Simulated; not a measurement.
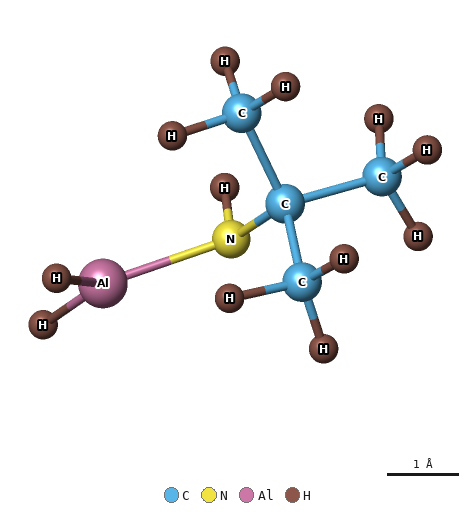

Starting structure of C4H12AlN (coarse preliminary run). The picture is a ball-and-stick view, seen from a free direction.

The start comes from a force field.

Theory: RKS PBE-D4/def2-SVP.

Input file:
```yaml
crystal:
  periodic: [false, false, false]
  atoms:
    - {symbol: C, position_ang: [-0.423800, -1.450600, 0.254000]}
    - {symbol: C, position_ang: [0.323700, -0.136500, -0.119200]}
    - {symbol: C, position_ang: [1.791200, -0.494800, -0.201700]}
    - {symbol: C, position_ang: [-0.030800, 0.398000, -1.509100]}
    - {symbol: N, position_ang: [0.161400, 0.910800, 0.890800]}
    - {symbol: Al, position_ang: [-1.616900, 1.643100, 1.230000]}
    - {symbol: H, position_ang: [-0.229500, -2.218200, -0.478500]}
    - {symbol: H, position_ang: [-1.526800, -1.198600, 0.209800]}
    - {symbol: H, position_ang: [-0.197100, -1.743800, 1.301600]}
    - {symbol: H, position_ang: [2.431100, 0.405100, -0.407900]}
    - {symbol: H, position_ang: [2.001800, -1.267400, -0.944900]}
    - {symbol: H, position_ang: [2.194600, -0.887500, 0.805000]}
    - {symbol: H, position_ang: [0.365000, 1.368800, -1.753600]}
    - {symbol: H, position_ang: [0.118800, -0.339900, -2.280100]}
    - {symbol: H, position_ang: [-1.201100, 0.547700, -1.544400]}
    - {symbol: H, position_ang: [0.498000, 0.587000, 1.849700]}
    - {symbol: H, position_ang: [-1.814500, 2.813900, 2.309400]}
    - {symbol: H, position_ang: [-2.882500, 1.074100, 0.440900]}
basis:
  gaussian: {orbitals: def2-SVP}
hamiltonian: {xc: pbe, dispersion: d4}
relax: {f_tol: 0.03, max_steps: 200}
```

Run as
```bash
dft run in.yaml --threads 4 --pin off --events-out ev --progress --plain --max-ram 11315MiB
```

Q: What does the optimiser find from here?

A: After 16 accepted moves (18 points after the start) the energy has fallen by 0.856 eV. Largest force component: 3.9 eV/Å at the start, 0.02 eV/Å at the end. The line search rejected the trial steps at points 11, 16 of the run, counted from 0. The forces were under the threshold at step 12 (counted from 0), but the run went on from there. The largest move after the best rigid fit is that of H18, 1.95 Å. By element the largest moves are H 1.95 Å, N 0.56 Å, Al 0.51 Å, C 0.39 Å. Some distances before and after: N5–Al6 1.953 → 1.797 Å, C4–H15 1.180 → 1.109 Å, C3–H12 1.153 → 1.110 Å, N5–H16 1.067 → 1.028 Å. Among the angles between lasting bonds that change: C2–N5–Al6 119.3° → 135.2°, Al6–N5–H16 104.2° → 114.8°, H7–C1–H9 114.6° → 107.7°.

History of the run:

```
step  E − E(0), eV  largest force component, eV/Å      note
   0        0.0000                         3.8668          
   1       -0.5298                         1.7422          
   2       -0.7171                         1.2330          
   3       -0.7856                         0.6480          
   4       -0.8057                         0.1804          
   5       -0.8092                         0.0599          
   6       -0.8188                         0.0410          
   7       -0.8261                         0.1608          
   8       -0.8295                         0.2440          
   9       -0.8326                         0.3221          
  10       -0.8486                         0.0856          
  11       -0.8445                         0.1654  rejected
  12       -0.8511                         0.0174          
  13       -0.8533                         0.0330          
  14       -0.8553                         0.0611          
  15       -0.8558                         0.0611          
  16       -0.8543                         0.1218  rejected
  17       -0.8562                         0.0347          
  18       -0.8563                         0.0201
```

The structure at the end:

```xyz
18

C    -0.2795   -1.7324    0.1950
C     0.1987   -0.2897   -0.0741
C     1.7416   -0.2581   -0.1091
C    -0.3545    0.1904   -1.4233
N    -0.2819    0.5913    0.9997
Al   -1.3338    2.0455    1.0797
H     0.0810   -2.4325   -0.5867
H    -1.3870   -1.7746    0.2207
H     0.0981   -2.0959    1.1737
H     2.1030    0.7715   -0.3044
H     2.1440   -0.9275   -0.8971
H     2.1642   -0.5889    0.8628
H    -0.0251    1.2260   -1.6467
H    -0.0004   -0.4645   -2.2438
H    -1.4639    0.1765   -1.4303
H     0.0864    0.2748    1.9062
H    -1.5336    2.6218    2.5576
H    -1.9948    2.6775   -0.2282
```

After the run, drawn alike:

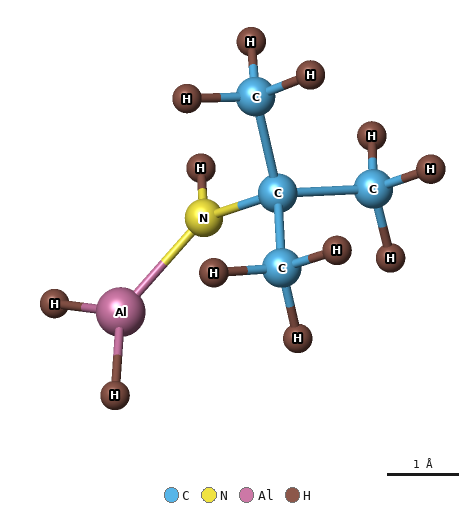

Run time: the run behind this (18 atoms in its input) needed 44 s of wall time on 4 threads of Arm Neoverse V1. The host was shared, and the program was a development build.
